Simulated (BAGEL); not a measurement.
**CH3BFNS (SMILES B/N=C(/F)S): HF/3-21G (density fitting with qzvpp-jkfit)**

What is the vertical ionisation energy of CH3BFNS at HF/3-21G (density fitting with qzvpp-jkfit)? 

The calculation is run with BAGEL 1.2.2.

## Step 1: The system as given

CH3BFNS has 8 atoms, charge 0, and is taken as a singlet. As SMILES, `B/N=C(/F)S`. Geometry: relaxed at PBE0-D4/def2-TZVP. This is one conformer, not always the lowest.

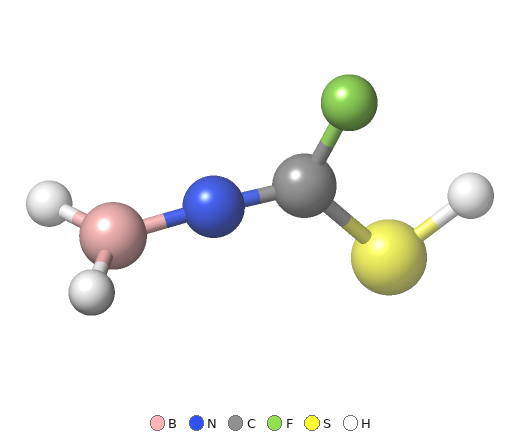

Viewed from a chosen angle; boron pink, nitrogen blue, carbon grey, fluorine green, sulfur yellow, hydrogen white.

## Step 2: A single-point energy at HF/3-21G (density fitting with qzvpp-jkfit)

File input.json:

```json
{ "bagel" : [

{
  "title" : "molecule",
  "basis" : "3-21g",
  "df_basis" : "qzvpp-jkfit",
  "angstrom" : "true",
  "geometry" : [
    { "atom" : "B", "xyz" : [      -0.068900,       1.790800,       0.172800 ] },
    { "atom" : "N", "xyz" : [      -0.014600,       0.455500,      -0.115700 ] },
    { "atom" : "C", "xyz" : [       0.037700,      -0.753800,      -0.294100 ] },
    { "atom" : "F", "xyz" : [       0.021200,      -1.289400,      -1.524200 ] },
    { "atom" : "S", "xyz" : [       0.140300,      -1.959800,       0.974400 ] },
    { "atom" : "H", "xyz" : [      -1.137200,       2.307000,       0.328700 ] },
    { "atom" : "H", "xyz" : [       0.953200,       2.407400,       0.256800 ] },
    { "atom" : "H", "xyz" : [       0.160500,      -3.014800,       0.145300 ] }
  ]
},

{
  "title" : "hf"
},

{
  "title" : "print",
  "file" : "orbitals.molden",
  "orbitals" : "true"
}

]}
```

Launch:

```console
$ BAGEL_NUM_THREADS=1 BAGEL input.json > input.out
```

Output:

```text
* using 1 threads per process

  ===============================================================
  ===============================================================

  *** Geometry ***

  { "atom" : "B", "xyz" : [     -0.130202,      3.384122,      0.326545 ] },
  { "atom" : "N", "xyz" : [     -0.027590,      0.860770,     -0.218641 ] },
  { "atom" : "C", "xyz" : [      0.071243,     -1.424476,     -0.555768 ] },
  { "atom" : "F", "xyz" : [      0.040062,     -2.436613,     -2.880321 ] },
  { "atom" : "S", "xyz" : [      0.265129,     -3.703485,      1.841349 ] },
  { "atom" : "H", "xyz" : [     -2.148997,      4.359598,      0.621153 ] },
  { "atom" : "H", "xyz" : [      1.801287,      4.549327,      0.485282 ] },
  { "atom" : "H", "xyz" : [      0.303301,     -5.697146,      0.274577 ] },

  Number of auxiliary basis functions:      486

  Since a DF basis is specified, we compute 2- and 3-index integrals:
    o Being stored without compression. Storage requirement is 0.012 GB

  Number of basis functions:       55
  Number of electrons      :       46

    * METHOD: MOLECULE                             0.17

  *** RHF ***

  === Nuclear Repulsion ===
   199.9519292812

      * DIIS with orbital gradients will be used.

  === RHF iteration (3-21g) ===
      0       -612.36154542          0.02574050           0.04
      1       -612.47472239          0.01715379           0.03
      2       -612.53030472          0.00188189           0.03
      3       -612.53236103          0.00094627           0.03
      4       -612.53265574          0.00028093           0.04
      5       -612.53273239          0.00009693           0.04
      6       -612.53273917          0.00002926           0.03
      7       -612.53273963          0.00000769           0.03
      8       -612.53273967          0.00000240           0.03
      9       -612.53273967          0.00000106           0.03
     10       -612.53273967          0.00000031           0.03
     11       -612.53273967          0.00000010           0.03
     12       -612.53273967          0.00000003           0.03
     13       -612.53273967          0.00000002           0.03
     14       -612.53273967          0.00000001           0.03
    * SCF iteration converged.

    * Permanent dipole moment:
           (   -0.035524,     0.707058,    -0.064092) a.u.

    * METHOD: HF                                   0.64

    * METHOD: PRINT                                0.01

  ===============================================================
```

Wall time 1 s (1 thread of Intel Xeon Platinum 8488C (Sapphire Rapids), shared host).

## Step 3: The doublet cation

File input.json:

```json
{ "bagel": [

{
  "title": "molecule",
  "basis": "3-21g",
  "df_basis": "qzvpp-jkfit",
  "angstrom": true,
  "geometry": [
    { "atom": "B", "xyz": [   -0.068900,    1.790800,    0.172800 ] },
    { "atom": "N", "xyz": [   -0.014600,    0.455500,   -0.115700 ] },
    { "atom": "C", "xyz": [    0.037700,   -0.753800,   -0.294100 ] },
    { "atom": "F", "xyz": [    0.021200,   -1.289400,   -1.524200 ] },
    { "atom": "S", "xyz": [    0.140300,   -1.959800,    0.974400 ] },
    { "atom": "H", "xyz": [   -1.137200,    2.307000,    0.328700 ] },
    { "atom": "H", "xyz": [    0.953200,    2.407400,    0.256800 ] },
    { "atom": "H", "xyz": [    0.160500,   -3.014800,    0.145300 ] }
  ]
},
{
  "title": "uhf",
  "charge": 1,
  "nopen": 1
},
{
  "title": "print",
  "file": "orbitals.molden",
  "orbitals": true
}

]}
```

Launch:

```console
$ BAGEL_NUM_THREADS=1 BAGEL input.json > input.out
```

Output:

```text
* using 1 threads per process

  ===============================================================
  ===============================================================

  *** Geometry ***

  { "atom" : "B", "xyz" : [     -0.130202,      3.384122,      0.326545 ] },
  { "atom" : "N", "xyz" : [     -0.027590,      0.860770,     -0.218641 ] },
  { "atom" : "C", "xyz" : [      0.071243,     -1.424476,     -0.555768 ] },
  { "atom" : "F", "xyz" : [      0.040062,     -2.436613,     -2.880321 ] },
  { "atom" : "S", "xyz" : [      0.265129,     -3.703485,      1.841349 ] },
  { "atom" : "H", "xyz" : [     -2.148997,      4.359598,      0.621153 ] },
  { "atom" : "H", "xyz" : [      1.801287,      4.549327,      0.485282 ] },
  { "atom" : "H", "xyz" : [      0.303301,     -5.697146,      0.274577 ] },

  Number of auxiliary basis functions:      486

  Since a DF basis is specified, we compute 2- and 3-index integrals:
    o Being stored without compression. Storage requirement is 0.012 GB

  Number of basis functions:       55
  Number of electrons      :       46

    * METHOD: MOLECULE                             0.17

  *** Open-shell HF ***

  === Nuclear Repulsion ===
   199.9519292812

      * DIIS with orbital gradients will be used.

  === UHF iteration (3-21g) ===
      0       -611.98262894          0.05020774           0.07
      1       -612.11856318          0.03238072           0.07
      2       -612.15768864          0.02006540           0.07
      3       -612.18003613          0.00235385           0.07
      4       -612.18311426          0.00136731           0.07
      5       -612.18447343          0.00079353           0.07
      6       -612.18568177          0.00050378           0.07
      7       -612.18611539          0.00031823           0.07
      8       -612.18637484          0.00015870           0.07
      9       -612.18644455          0.00006131           0.07
     10       -612.18645194          0.00002760           0.07
     11       -612.18645296          0.00001640           0.07
     12       -612.18645329          0.00000648           0.07
     13       -612.18645334          0.00000249           0.07
     14       -612.18645335          0.00000110           0.07
     15       -612.18645335          0.00000060           0.07
     16       -612.18645336          0.00000039           0.09
     17       -612.18645336          0.00000024           0.10
     18       -612.18645336          0.00000012           0.09
     19       -612.18645336          0.00000008           0.07
     20       -612.18645336          0.00000003           0.07
     21       -612.18645336          0.00000002           0.07
     22       -612.18645336          0.00000001           0.07
    * SCF iteration converged.

    * S^2 (UHF) is 0.9020

    * Permanent dipole moment:
           (   -0.092105,     1.136070,    -1.095702) a.u.

    * METHOD: UHF                                  1.78

    * METHOD: PRINT                                0.01

  ===============================================================
```

It took 2.1 s on 1 thread of Intel Xeon Platinum 8488C (Sapphire Rapids), shared host.

## Step 4: Results

At HF/3-21G (density fitting with qzvpp-jkfit):

```
                                          quantity          value
                     singlet CH3BFNS: total energy  -612.53274 Eh
                    singlet CH3BFNS: dipole moment         1.81 D
                      singlet CH3BFNS: HOMO energy      -10.53 eV
                      singlet CH3BFNS: LUMO energy        3.49 eV
                    singlet CH3BFNS: HOMO–LUMO gap       14.02 eV
                      doublet cation: total energy  -612.18645 Eh
                              doublet cation: ⟨S²⟩          0.902
vertical ionisation energy (to the doublet cation)       9.423 eV
```

In words: Removing an electron at fixed nuclei costs 9.42 eV (909 kJ/mol). −ε(HOMO) before ionisation, 10.53 eV, is 1.11 eV above this ionisation energy. ⟨S²⟩ (doublet cation) is 0.90 where a pure doublet has 0.75: the reference is spin-contaminated.
